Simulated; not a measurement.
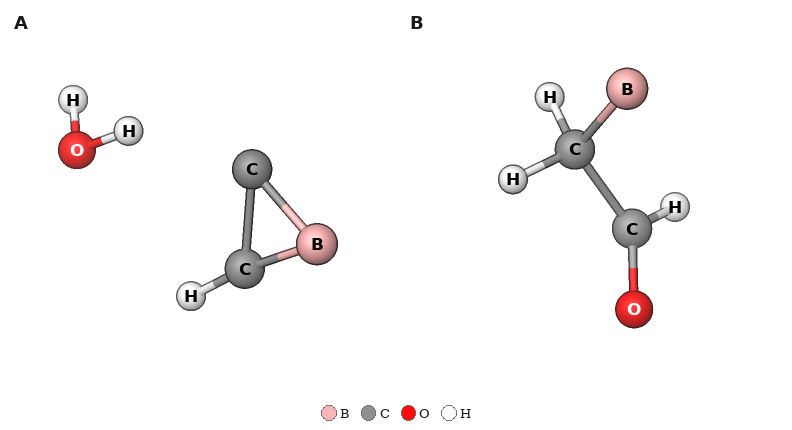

2 stationary structures of one formula. Geometries: PBE0-D4/def2-TZVP. Electronic energies: ωB97M-V/def2-TZVPP, without zero-point energy. No frequency run is at hand to confirm each as a minimum. Each is one conformer, not always the lowest.

> Rank them by energy, lowest first.

B is lowest (C1); A lies 2.322 eV above it (C1).

Give E(B) − E(A) in eV at these levels too: r2SCAN-D4/def2-TZVPP; PBE0-D4/def2-TZVPP; PBE0-D4/def2-TZVP; PBE-D4/def2-TZVPP; RHF-CCSD(T) (frozen core)/def2-TZVPP; ωB97M-V/def2-TZVPP; B3LYP-D4/def2-TZVPP.

```json
{"level": "r2SCAN-D4/def2-TZVPP", "E(B) − E(A) (eV)": "−2.303"}
{"level": "PBE0-D4/def2-TZVPP", "E(B) − E(A) (eV)": "−2.395"}
{"level": "PBE0-D4/def2-TZVP", "E(B) − E(A) (eV)": "−2.462"}
{"level": "PBE-D4/def2-TZVPP", "E(B) − E(A) (eV)": "−2.245"}
{"level": "RHF-CCSD(T) (frozen core)/def2-TZVPP", "E(B) − E(A) (eV)": "−2.298"}
{"level": "ωB97M-V/def2-TZVPP", "E(B) − E(A) (eV)": "−2.322"}
{"level": "B3LYP-D4/def2-TZVPP", "E(B) − E(A) (eV)": "−2.360"}
```

Time and hardware: 14 timed runs behind this (inputs of 7 atoms) needed 1.9 to 91 s of wall time each (median 3.7 s), on 2 threads of Arm Neoverse V1. The hosts were shared with other jobs. The program was a development build.
